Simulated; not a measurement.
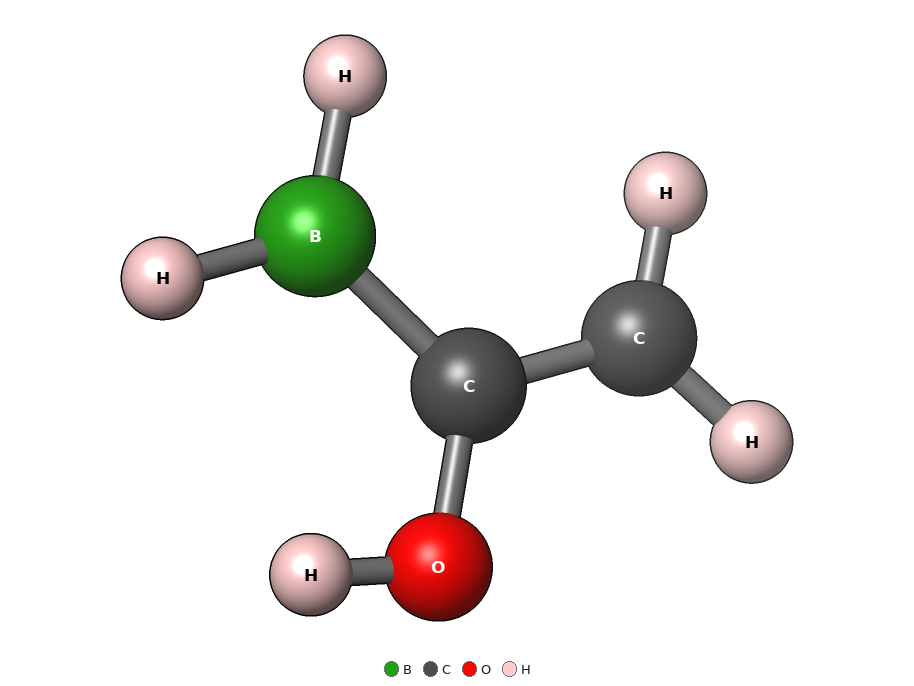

The computed structure is the end point of a PBE-D4/def2-SVP optimisation. No frequency run is at hand to confirm it as a minimum. Properties computed with RKS PBE-D4/def2-SVP.

### Give the dispersion correction at this level.

−12.9 kJ/mol.

### Estimate the dipole moment.

0.41 D.

Timing: a run of the calculation behind this (9 atoms in its input) took 10 s of wall time on 2 threads of Arm Neoverse V2. The host was shared, so the time is rough. The program was a development build.
